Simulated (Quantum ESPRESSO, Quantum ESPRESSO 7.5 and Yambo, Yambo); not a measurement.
# Quasiparticle gap of ZrS2 (1T monolayer) in Yambo

Wanted: ground state, empty states, screening and self-energy for ZrS2 (1T monolayer).

Method: PBE and many-body steps on it, plane waves, in Quantum ESPRESSO 7.5 and Yambo 5.3.0.

### 1. The structure

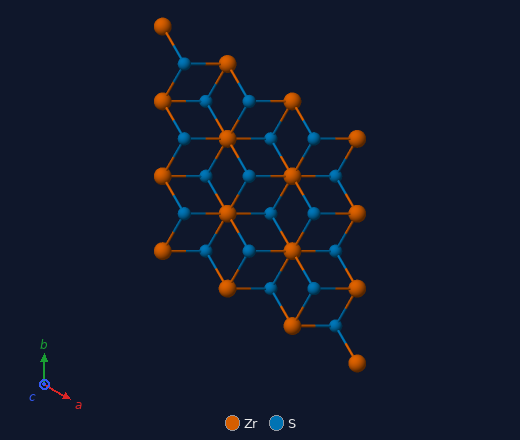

The cell as given, from above (zirconium orange, sulfur blue). 3×3×1 cells are drawn. Some periodic images of atoms are drawn too.

The cell holds 3 atoms: 1 Zr and 2 S. Its edges and angles: a = 3.686 Å, b = 3.686 Å, c = 16.000 Å, α = 90.0°, β = 90.0°, γ = 120.0°. Vacuum lies along c.

Structure file:

```cif
data_structure
_symmetry_space_group_name_H-M 'P 1'
_symmetry_Int_Tables_number 1
_cell_length_a 3.6857
_cell_length_b 3.6857
_cell_length_c 16.0000
_cell_angle_alpha 90.000
_cell_angle_beta 90.000
_cell_angle_gamma 120.000
_cell_volume 188.23
loop_
_atom_site_label
_atom_site_type_symbol
_atom_site_fract_x
_atom_site_fract_y
_atom_site_fract_z
_atom_site_occupancy
Zr1 Zr 0.00000 0.00000 0.50000 1
S2 S 0.33333 0.66667 0.59053 1
S3 S 0.66667 0.33333 0.40947 1
```

The structure was relaxed with PBE. The runs that relaxed it are not among those shown.

### 2. Ground state

This step: Quantum ESPRESSO 7.5; DFT, PBE, plane waves, norm-conserving pseudopotentials.

The ground-state density comes first.

pw.in reads:

```
&control
  calculation = 'scf'
  prefix = 'x'
  outdir = 'o'
  pseudo_dir = 'pseudo'
/
&system
  ibrav = 0
  nat = 3
  ntyp = 2
  ecutwfc = 58.0
  nbnd = 17
  force_symmorphic = .true.
/
&electrons
  conv_thr = 1e-10
  electron_maxstep = 80
  mixing_beta = 0.5
/
ATOMIC_SPECIES
  Zr 91.224 Zr.upf
  S 32.06 S.upf
CELL_PARAMETERS angstrom
  3.6856801387 -0.0000000002 0.0000000000
  -1.8428400692 3.1918926304 0.0000000000
  0.0000000000 0.0000000000 16.0000000000
ATOMIC_POSITIONS crystal
  Zr 0.0000000000 0.0000000000 0.5000000000
  S 0.3333333333 0.6666666667 0.5905314989
  S 0.6666666667 0.3333333333 0.4094685011
K_POINTS automatic
  9 9 1 0 0 0
```

Launch:

```sh
> OMP_NUM_THREADS=1 mpirun -n 8 pw.x -nk 8 -in pw.in > pw.out
```

The log of the run:

```text
Program PWSCF v.7.5 starts

     This program is part of the open-source Quantum ESPRESSO suite
     for quantum simulation of materials; please cite
         "P. Giannozzi et al., J. Phys.:Condens. Matter 21 395502 (2009);
         "P. Giannozzi et al., J. Phys.:Condens. Matter 29 465901 (2017);
         "P. Giannozzi et al., J. Chem. Phys. 152 154105 (2020);
     in publications or presentations arising from this work. More details at
     Message from routine setup:
     using ibrav=0 with symmetry is DISCOURAGED, use correct ibrav instead

     G-vector sticks info

     bravais-lattice index     =            0
     lattice parameter (alat)  =       6.9649  a.u.
     unit-cell volume          =    1270.2304 (a.u.)^3
     number of atoms/cell      =            3
     number of atomic types    =            2
     number of electrons       =        24.00
     number of Kohn-Sham states=           17
     kinetic-energy cutoff     =      58.0000  Ry
     charge density cutoff     =     232.0000  Ry
     scf convergence threshold =      1.0E-10
     mixing beta               =       0.5000
     number of iterations used =            8  plain     mixing
     Exchange-correlation= PBE
                           (   1   4   3   4   0   0   0)

     celldm(1)=   6.964926  celldm(2)=   0.000000  celldm(3)=   0.000000
     celldm(4)=   0.000000  celldm(5)=   0.000000  celldm(6)=   0.000000

     crystal axes: (cart. coord. in units of alat)
               a(1) = (   1.000000  -0.000000   0.000000 )
               a(2) = (  -0.500000   0.866025   0.000000 )
               a(3) = (   0.000000   0.000000   4.341125 )

     reciprocal axes: (cart. coord. in units 2 pi/alat)
               b(1) = (  1.000000  0.577350 -0.000000 )
               b(2) = (  0.000000  1.154701 -0.000000 )
               b(3) = ( -0.000000 -0.000000  0.230355 )
     Pseudo is Norm-conserving + core correction, Zval = 12.0
     Generated using ONCVPSP code by D. R. Hamann
     Using radial grid of 1622 points,  6 beta functions with:
     Pseudo is Norm-conserving + core correction, Zval =  6.0
     Generated using ONCVPSP code by D. R. Hamann
     Using radial grid of 1146 points,  6 beta functions with:
     Zr               12.00    91.22400     Zr( 1.00)
     S                 6.00    32.06000     S ( 1.00)

     12 Sym. Ops., with inversion, found

   Cartesian axes

     site n.     atom                  positions (alat units)
         1        Zr     tau(   1) = (   0.0000000   0.0000000   2.1705627  )
         2        S      tau(   2) = (  -0.0000000   0.5773503   2.5635713  )
         3        S      tau(   3) = (   0.5000000   0.2886751   1.7775541  )

     number of k points=    12
                       cart. coord. in units 2pi/alat
        k(    1) = (   0.0000000   0.0000000   0.0000000), wk =   0.0246914
        k(    2) = (   0.0000000   0.1283001   0.0000000), wk =   0.1481481
        k(    3) = (   0.0000000   0.2566001   0.0000000), wk =   0.1481481
        k(    4) = (   0.0000000   0.3849002   0.0000000), wk =   0.1481481
        k(    5) = (   0.0000000   0.5132002   0.0000000), wk =   0.1481481
        k(    6) = (   0.1111111   0.1924501   0.0000000), wk =   0.1481481
        k(    7) = (   0.1111111   0.3207501   0.0000000), wk =   0.2962963
        k(    8) = (   0.1111111   0.4490502   0.0000000), wk =   0.2962963
        k(    9) = (   0.1111111   0.5773503   0.0000000), wk =   0.1481481
        k(   10) = (   0.2222222   0.3849002   0.0000000), wk =   0.1481481
        k(   11) = (   0.2222222   0.5132002   0.0000000), wk =   0.2962963
        k(   12) = (   0.3333333   0.5773503   0.0000000), wk =   0.0493827

     Dense  grid:    75723 G-vectors     FFT dimensions: (  36,  36, 150)

     Initial potential from superposition of free atoms

     starting charge      23.9976, renormalised to      24.0000
     Starting wfcs are   18 randomized atomic wfcs

     per-process dynamical memory:    56.7 Mb

     Self-consistent Calculation

     iteration #  1     ecut=    58.00 Ry     beta= 0.50

     Threshold (ethr) on eigenvalues was too large:
     Diagonalizing with lowered threshold

     total energy              =    -145.67518223 Ry
     estimated scf accuracy    <       0.21158482 Ry

     iteration #  2     ecut=    58.00 Ry     beta= 0.50

     total energy              =    -145.70296460 Ry
     estimated scf accuracy    <       0.10419965 Ry

     iteration #  3     ecut=    58.00 Ry     beta= 0.50

     total energy              =    -145.72939425 Ry
     estimated scf accuracy    <       0.02066251 Ry

     iteration #  4     ecut=    58.00 Ry     beta= 0.50

     total energy              =    -145.73175528 Ry
     estimated scf accuracy    <       0.00117244 Ry

     iteration #  5     ecut=    58.00 Ry     beta= 0.50

     total energy              =    -145.73193279 Ry
     estimated scf accuracy    <       0.00039779 Ry

     iteration #  6     ecut=    58.00 Ry     beta= 0.50

     total energy              =    -145.73197691 Ry
     estimated scf accuracy    <       0.00001346 Ry

     iteration #  7     ecut=    58.00 Ry     beta= 0.50

     total energy              =    -145.73198289 Ry
     estimated scf accuracy    <       0.00000484 Ry

     iteration #  8     ecut=    58.00 Ry     beta= 0.50

     total energy              =    -145.73198341 Ry
     estimated scf accuracy    <       0.00000066 Ry

     iteration #  9     ecut=    58.00 Ry     beta= 0.50

     total energy              =    -145.73198350 Ry
     estimated scf accuracy    <       0.00000003 Ry

     iteration # 10     ecut=    58.00 Ry     beta= 0.50

     total energy              =    -145.73198350 Ry
     estimated scf accuracy    <       0.00000001 Ry

     iteration # 11     ecut=    58.00 Ry     beta= 0.50

     total energy              =    -145.73198351 Ry
     estimated scf accuracy    <          8.1E-10 Ry

     iteration # 12     ecut=    58.00 Ry     beta= 0.50

     total energy              =    -145.73198351 Ry
     estimated scf accuracy    <          1.1E-10 Ry

     iteration # 13     ecut=    58.00 Ry     beta= 0.50

     End of self-consistent calculation

          k = 0.0000 0.0000 0.0000 (  9571 PWs)   bands (ev):

   -50.5077 -28.5605 -28.4147 -28.4147 -13.9463 -12.8051  -5.2519  -4.2020
    -4.2020  -2.3846  -1.6019  -1.6019   0.0860   0.0860   1.0274   3.6215
     3.6215

          k = 0.0000 0.1283 0.0000 (  9531 PWs)   bands (ev):

   -50.5056 -28.5542 -28.4441 -28.4209 -13.8252 -12.8243  -5.1011  -4.4256
    -4.1288  -2.3468  -2.1281  -1.9179   0.1636   0.4782   1.1969   3.1044
     3.5457

          k = 0.0000 0.2566 0.0000 (  9517 PWs)   bands (ev):

   -50.5004 -28.5391 -28.5171 -28.4370 -13.5113 -12.8656  -4.8363  -4.6083
    -3.9797  -3.5540  -2.3624  -1.9676  -0.0016   1.1030   1.5520   2.8752
     3.5141

          k = 0.0000 0.3849 0.0000 (  9476 PWs)   bands (ev):

     [... further k-points ...]

     highest occupied, lowest unoccupied level (ev):    -1.6019   -0.3848

!    total energy              =    -145.73198351 Ry
     estimated scf accuracy    <          1.2E-11 Ry

     The total energy is the sum of the following terms:
     one-electron contribution =    -510.51902366 Ry
     hartree contribution      =     256.03971013 Ry
     xc contribution           =     -32.71153417 Ry
     ewald contribution        =     141.45886420 Ry

     convergence has been achieved in  13 iterations

     XML data file, charge density, pseudopotentials, collected wavefunctions

=------------------------------------------------------------------------------=
   JOB DONE.
=------------------------------------------------------------------------------=
```

Wall time 13 s (8 MPI ranks of Intel Xeon 6975P-C (Granite Rapids), shared host); peak memory 0.79 GiB.

This step gave:

* total energy: -1982.7846 eV
* gap: 1.217 eV
* k of the valence top: 0, 0, 0
* k of the conduction bottom: 0, 0.4444, 0
* least direct gap: 1.688 eV

The gap is indirect, with the least direct gap 0.47 eV higher.

### 3. Bands along the symmetry lines

Levels along a band path, at the cheap level, show where the edges lie and whether the meshes to come will hold them.

pw.in reads:

```
&control
  calculation = 'bands'
  prefix = 'x'
  outdir = 'o'
  pseudo_dir = 'pseudo'
/
&system
  ibrav = 0
  nat = 3
  ntyp = 2
  ecutwfc = 58.0
  nbnd = 18
  force_symmorphic = .true.
/
&electrons
  conv_thr = 1e-9
  electron_maxstep = 80
  diago_full_acc = .true.
  diago_thr_init = 5e-6
/
ATOMIC_SPECIES
  Zr 91.224 Zr.upf
  S 32.06 S.upf
CELL_PARAMETERS angstrom
  3.6856801387 -0.0000000002 0.0000000000
  -1.8428400692 3.1918926304 0.0000000000
  0.0000000000 0.0000000000 16.0000000000
ATOMIC_POSITIONS crystal
  Zr 0.0000000000 0.0000000000 0.5000000000
  S 0.3333333333 0.6666666667 0.5905314989
  S 0.6666666667 0.3333333333 0.4094685011
K_POINTS crystal
  25
  0.00000000 0.00000000 0.00000000 1
  0.06250000 0.00000000 0.00000000 1
  0.12500000 0.00000000 0.00000000 1
  0.18750000 0.00000000 0.00000000 1
  0.25000000 0.00000000 0.00000000 1
  0.31250000 0.00000000 0.00000000 1
  0.37500000 0.00000000 0.00000000 1
  0.43750000 0.00000000 0.00000000 1
  0.50000000 0.00000000 0.00000000 1
  0.47916667 0.04166667 0.00000000 1
  0.45833333 0.08333333 0.00000000 1
  0.43750000 0.12500000 0.00000000 1
  0.41666666 0.16666666 0.00000000 1
  0.39583333 0.20833333 0.00000000 1
  0.37500000 0.25000000 0.00000000 1
  0.35416666 0.29166666 0.00000000 1
  0.33333333 0.33333333 0.00000000 1
  0.29166666 0.29166666 0.00000000 1
  0.25000000 0.25000000 0.00000000 1
  0.20833333 0.20833333 0.00000000 1
  0.16666666 0.16666666 0.00000000 1
  0.12500000 0.12500000 0.00000000 1
  0.08333333 0.08333333 0.00000000 1
  0.04166667 0.04166667 0.00000000 1
  0.00000000 0.00000000 0.00000000 1
```

The log of the run:

```text
[banner, memory and clock lines left out]
Program PWSCF v.7.5 starts

     Atomic positions and unit cell read from directory:
     o/x.save/

     Message from routine setup:
     using ibrav=0 with symmetry is DISCOURAGED, use correct ibrav instead

     G-vector sticks info

     bravais-lattice index     =            0
     lattice parameter (alat)  =       6.9649  a.u.
     unit-cell volume          =    1270.2304 (a.u.)^3
     number of atoms/cell      =            3
     number of atomic types    =            2
     number of electrons       =        24.00
     number of Kohn-Sham states=           18
     kinetic-energy cutoff     =      58.0000  Ry
     charge density cutoff     =     232.0000  Ry
     Exchange-correlation= PBE
                           (   1   4   3   4   0   0   0)

     celldm(1)=   6.964926  celldm(2)=   0.000000  celldm(3)=   0.000000
     celldm(4)=   0.000000  celldm(5)=   0.000000  celldm(6)=   0.000000

     crystal axes: (cart. coord. in units of alat)
               a(1) = (   1.000000  -0.000000   0.000000 )
               a(2) = (  -0.500000   0.866025   0.000000 )
               a(3) = (   0.000000   0.000000   4.341125 )

     reciprocal axes: (cart. coord. in units 2 pi/alat)
               b(1) = (  1.000000  0.577350 -0.000000 )
               b(2) = (  0.000000  1.154701 -0.000000 )
               b(3) = ( -0.000000 -0.000000  0.230355 )
     Pseudo is Norm-conserving + core correction, Zval = 12.0
     Generated using ONCVPSP code by D. R. Hamann
     Using radial grid of 1622 points,  6 beta functions with:
     Pseudo is Norm-conserving + core correction, Zval =  6.0
     Generated using ONCVPSP code by D. R. Hamann
     Using radial grid of 1146 points,  6 beta functions with:
     Zr               12.00    91.22400     Zr( 1.00)
     S                 6.00    32.06000     S ( 1.00)

     12 Sym. Ops., with inversion, found

   Cartesian axes

     site n.     atom                  positions (alat units)
         1        Zr     tau(   1) = (   0.0000000   0.0000000   2.1705627  )
         2        S      tau(   2) = (  -0.0000000   0.5773503   2.5635713  )
         3        S      tau(   3) = (   0.5000000   0.2886751   1.7775541  )

     number of k points=    25
                       cart. coord. in units 2pi/alat
        k(    1) = (   0.0000000   0.0000000   0.0000000), wk =   0.0800000
        k(    2) = (   0.0625000   0.0360844   0.0000000), wk =   0.0800000
        k(    3) = (   0.1250000   0.0721688   0.0000000), wk =   0.0800000
[...]
[... 13 further rows ...]
        k(   24) = (   0.0416667   0.0721688   0.0000000), wk =   0.0800000
        k(   25) = (   0.0000000   0.0000000   0.0000000), wk =   0.0800000

     Dense  grid:    75723 G-vectors     FFT dimensions: (  36,  36, 150)

     The potential is recalculated from file :
     o/x.save/charge-density

     Starting wfcs are   18 randomized atomic wfcs

     Band Structure Calculation

     End of band structure calculation

          k = 0.0000 0.0000 0.0000 (  9571 PWs)   bands (ev):

   -50.5077 -28.5605 -28.4147 -28.4147 -13.9464 -12.8051  -5.2519  -4.2020
    -4.2020  -2.3846  -1.6019  -1.6019   0.0860   0.0860   1.0274   3.6214
     3.6215   3.9213

          k = 0.0625 0.0361 0.0000 (  9547 PWs)   bands (ev):

   -50.5070 -28.5585 -28.4243 -28.4167 -13.9072 -12.8114  -5.2030  -4.2866
[...]
3.5924   4.0373

          k = 0.1250 0.0722 0.0000 (  9535 PWs)   bands (ev):

[...]
3.5326   4.3400

[...]
k = 0.0417 0.0722 0.0000 (  9561 PWs)   bands (ev):

[...]
3.5713   4.0777

          k = 0.0000 0.0000 0.0000 (  9571 PWs)   bands (ev):

   -50.5077 -28.5605 -28.4147 -28.4147 -13.9464 -12.8051  -5.2519  -4.2020
    -4.2020  -2.3846  -1.6019  -1.6019   0.0860   0.0860   1.0274   3.6214
     3.6214   3.9213

     XML data file, pseudopotentials, collected wavefunctions
```

Wall time 6.2 s (8 MPI ranks); peak memory 0.7 GiB; 42 s of CPU time.

This step gave:

```yaml
gap: 1.195 eV
k_of_the_valence_top: 0, 0, 0
k_of_the_conduction_bottom: 0.5, 0, 0
least_direct_gap: 1.688 eV
```

The gap is 1.195 eV, −0.022 eV from the run before at this level.

The electronic bands at the labelled points (eV, zero at the top of the highest filled band):

| point | band 9 | band 10 | band 11 | band 12 | band 13 | band 14 | band 15 | band 16 |
| --- | --- | --- | --- | --- | --- | --- | --- | --- |
| Γ | -2.60 | -0.78 | 0.00 | 0.00 | 1.69 | 1.69 | 2.63 | 5.22 |
| M | -2.36 | -2.17 | -1.11 | -0.93 | 1.20 | 3.36 | 3.64 | 5.57 |
| K | -3.04 | -1.76 | -1.76 | -1.51 | 2.38 | 3.16 | 3.16 | 5.30 |
| Γ | -2.60 | -0.78 | 0.00 | 0.00 | 1.69 | 1.69 | 2.63 | 5.22 |

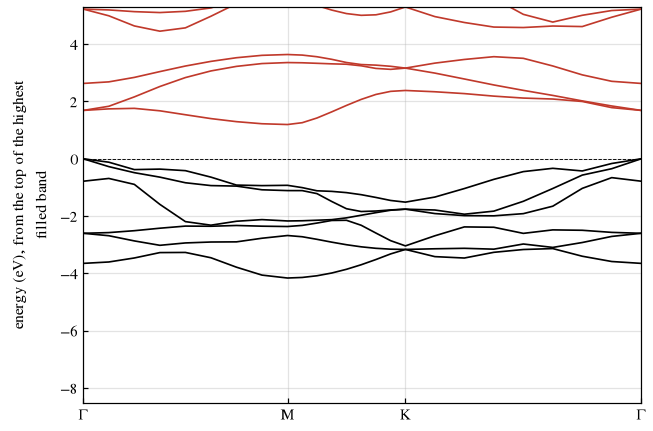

Electronic bands along the path; lines of filled and empty bands in two colours.

### 4. Empty states on the mesh, 6×6×1 mesh, 376 bands

The sums over transitions need many empty states on a uniform mesh; this step solves for them.

pw.in reads:

```
&control
  calculation = 'nscf'
  prefix = 'x'
  outdir = 'o'
  pseudo_dir = 'pseudo'
/
&system
  ibrav = 0
  nat = 3
  ntyp = 2
  ecutwfc = 58.0
  nbnd = 376
  force_symmorphic = .true.
/
&electrons
  conv_thr = 1e-9
  electron_maxstep = 80
  diago_full_acc = .true.
  diago_thr_init = 5e-6
/
ATOMIC_SPECIES
  Zr 91.224 Zr.upf
  S 32.06 S.upf
CELL_PARAMETERS angstrom
  3.6856801387 -0.0000000002 0.0000000000
  -1.8428400692 3.1918926304 0.0000000000
  0.0000000000 0.0000000000 16.0000000000
ATOMIC_POSITIONS crystal
  Zr 0.0000000000 0.0000000000 0.5000000000
  S 0.3333333333 0.6666666667 0.5905314989
  S 0.6666666667 0.3333333333 0.4094685011
K_POINTS automatic
  6 6 1 0 0 0
```

Launch:

```sh
> OMP_NUM_THREADS=1 mpirun -n 8 pw.x -nk 4 -in pw.in > pw.out
```

The log of the run:

```text
[banner, memory and clock lines left out]
Program PWSCF v.7.5 starts

     Atomic positions and unit cell read from directory:
     o/x.save/

     Message from routine setup:
     using ibrav=0 with symmetry is DISCOURAGED, use correct ibrav instead

     bravais-lattice index     =            0
     lattice parameter (alat)  =       6.9649  a.u.
     unit-cell volume          =    1270.2304 (a.u.)^3
     number of atoms/cell      =            3
     number of atomic types    =            2
     number of electrons       =        24.00
     number of Kohn-Sham states=          376
     kinetic-energy cutoff     =      58.0000  Ry
     charge density cutoff     =     232.0000  Ry
     Exchange-correlation= PBE
                           (   1   4   3   4   0   0   0)

     celldm(1)=   6.964926  celldm(2)=   0.000000  celldm(3)=   0.000000
     celldm(4)=   0.000000  celldm(5)=   0.000000  celldm(6)=   0.000000

     crystal axes: (cart. coord. in units of alat)
               a(1) = (   1.000000  -0.000000   0.000000 )
               a(2) = (  -0.500000   0.866025   0.000000 )
               a(3) = (   0.000000   0.000000   4.341125 )

     reciprocal axes: (cart. coord. in units 2 pi/alat)
               b(1) = (  1.000000  0.577350 -0.000000 )
               b(2) = (  0.000000  1.154701 -0.000000 )
               b(3) = ( -0.000000 -0.000000  0.230355 )
     Pseudo is Norm-conserving + core correction, Zval = 12.0
     Generated using ONCVPSP code by D. R. Hamann
     Using radial grid of 1622 points,  6 beta functions with:
     Pseudo is Norm-conserving + core correction, Zval =  6.0
     Generated using ONCVPSP code by D. R. Hamann
     Using radial grid of 1146 points,  6 beta functions with:
     Zr               12.00    91.22400     Zr( 1.00)
     S                 6.00    32.06000     S ( 1.00)

     12 Sym. Ops., with inversion, found

   Cartesian axes

     site n.     atom                  positions (alat units)
         1        Zr     tau(   1) = (   0.0000000   0.0000000   2.1705627  )
         2        S      tau(   2) = (  -0.0000000   0.5773503   2.5635713  )
         3        S      tau(   3) = (   0.5000000   0.2886751   1.7775541  )

     number of k points=     7
                       cart. coord. in units 2pi/alat
        k(    1) = (   0.0000000   0.0000000   0.0000000), wk =   0.0555556
        k(    2) = (   0.0000000   0.1924501   0.0000000), wk =   0.3333333
        k(    3) = (   0.0000000   0.3849002   0.0000000), wk =   0.3333333
        k(    4) = (  -0.0000000  -0.5773503   0.0000000), wk =   0.1666667
        k(    5) = (   0.1666667   0.2886751   0.0000000), wk =   0.3333333
        k(    6) = (   0.1666667   0.4811252   0.0000000), wk =   0.6666667
        k(    7) = (   0.3333333   0.5773503   0.0000000), wk =   0.1111111

     Dense  grid:    75723 G-vectors     FFT dimensions: (  36,  36, 150)

     The potential is recalculated from file :
     o/x.save/charge-density

     Starting wfcs are   18 randomized atomic wfcs +  358 random wfcs

     Band Structure Calculation

     End of band structure calculation

          k = 0.0000 0.0000 0.0000 (  9571 PWs)   bands (ev):

   -50.5077 -28.5605 -28.4147 -28.4147 -13.9464 -12.8051  -5.2519  -4.2020
    -4.2020  -2.3846  -1.6019  -1.6019   0.0860   0.0860   1.0274   3.6214
     3.6214   3.9213   4.5427   4.7502   5.1828   6.8080   7.4995   8.2222
[...]
[... 35 further rows ...]
[...]
k = 0.0000 0.1925 0.0000 (  9527 PWs)   bands (ev):

[...]
[... 35 further rows ...]
[...]
k = 0.0000 0.3849 0.0000 (  9476 PWs)   bands (ev):

[...]
[... 35 further rows ...]
    85.9668  86.1663  86.4083  86.4562  86.5556  86.6248  86.7823  86.9018
    87.1013  87.1372  87.5453  87.6501  87.8306  87.8906  88.3156  88.3770

          k =-0.0000-0.5774 0.0000 (  9422 PWs)   bands (ev):

     [... further k-points ...]

     highest occupied, lowest unoccupied level (ev):    -1.6019   -0.4066

     XML data file, pseudopotentials, collected wavefunctions
```

Wall time 51 s (8 MPI ranks); peak memory 1.8 GiB.

This step gave:

```
gap                                                           : 1.195 eV
k of the valence top                                          : 0, 0, 0
k of the conduction bottom                                    : 0, -0.5, 0
least direct gap                                              : 1.688 eV
k points computed                                             : 7
lowest point of the top converged band, above the valence top : 88.5528 eV
```

On this mesh the gap is 1.195 eV.

[end of part 1 of 2]

[Paths, hosts, dates, memory and timing lines, banners, echoed tables and standing remarks are left out of the program output.]

[Logs are printed without paths, hosts, clocks, repeated set-up lines and the standing remarks that a program may print on its own settings, such as how far it seeks lower states.]

[Runs of the session that timed out or met a known fault of the program may be left out.]

[Hosts, paths, dates, database ids (printed as entryN), source tags and the programs' standing remarks are cut or masked in the printed files.]
